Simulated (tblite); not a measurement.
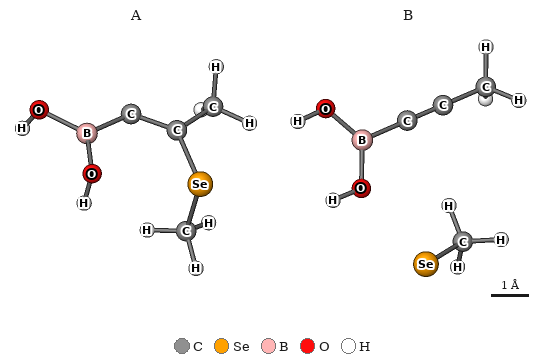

Two geometries of C4H8BO2Se (multiplicity 2), drawn at one scale. One is the start of a relaxation, the other its converged end. The picture is a ball-and-stick view, seen at a tilt.

The calculation used GFN2-xTB geometry optimisation, gas phase (tblite 0.8.0). 

Q: Which of the two is the end point?

A: Structure B is the relaxed one. After 163 geometry steps the energy has fallen by 228.8 kJ/mol. The Se atom moves most after the best rigid fit: 2.59 Å. By element the largest moves are Se 2.59 Å, H 1.74 Å, O 1.00 Å, C 0.99 Å, B 0.34 Å. Near-neighbour distances that change, for instance: C–Se 1.949 → 4.969 Å, C–Se 2.951 → 5.954 Å, C–Se 2.909 → 4.349 Å, O–Se 3.061 → 2.823 Å. Bonds break, among them: C–Se (1.95 → 4.97 Å). Bond angles that change, for instance: C–C–C 118.9° → 179.9°, C–C–B 127.9° → 179.5°, B–O–H 104.5° → 117.2°. Among other motions, groups turn about B–O by about 90°, B–O by about 90°. The run took 1.2 s on 1 thread of Arm Neoverse V1 (shared host).
